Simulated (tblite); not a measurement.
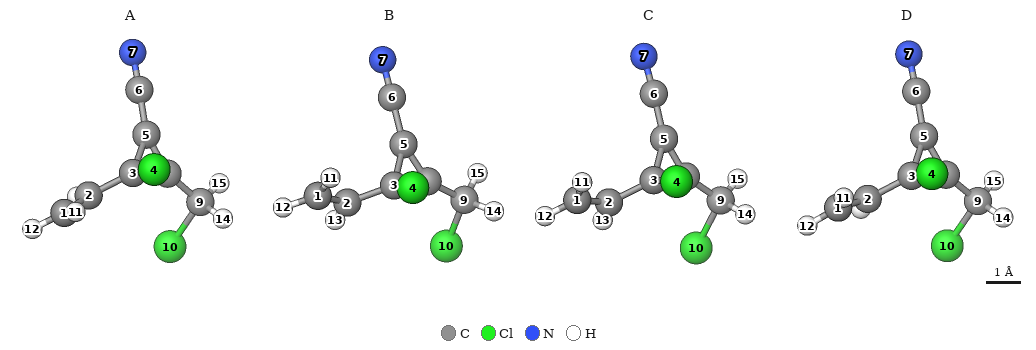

4 geometries from one relaxation of C$_{7}$H$_{5}$Cl$_{2}$N, in shuffled order. A ball-and-stick model, seen at a tilt.

All numbers below come from tblite 0.8.0, GFN2-xTB geometry optimisation, gas phase. 

### Order the frames from highest to lowest energy.

B, C, D, A. They are steps 0, 27, 63, 93, at +12.5 kcal/mol, +1.27 kcal/mol, +0.42 kcal/mol relative to the last. An H atom moves most after the best rigid fit: 1.03 Å. By element the largest moves are H 1.03 Å, Cl 0.58 Å, C 0.53 Å, N 0.43 Å. Near-neighbour distances that change, for instance: C–C 1.449 → 1.375 Å, C–Cl 1.757 → 1.806 Å, C–C 1.504 → 1.455 Å, C–Cl 1.751 → 1.785 Å. Among the angles between lasting bonds that change: C–C–H 126.1° → 113.0°, C–C–C 117.1° → 125.9°, C–C–C 152.7° → 144.0°. Groups turn about C–C by about 40°. After 93 geometry steps the energy has fallen by 12.5 kcal/mol. Cost: 1.3 s on 1 thread of Intel(R) Xeon(R) Processor @ 2.70GHz, with other jobs on the host.
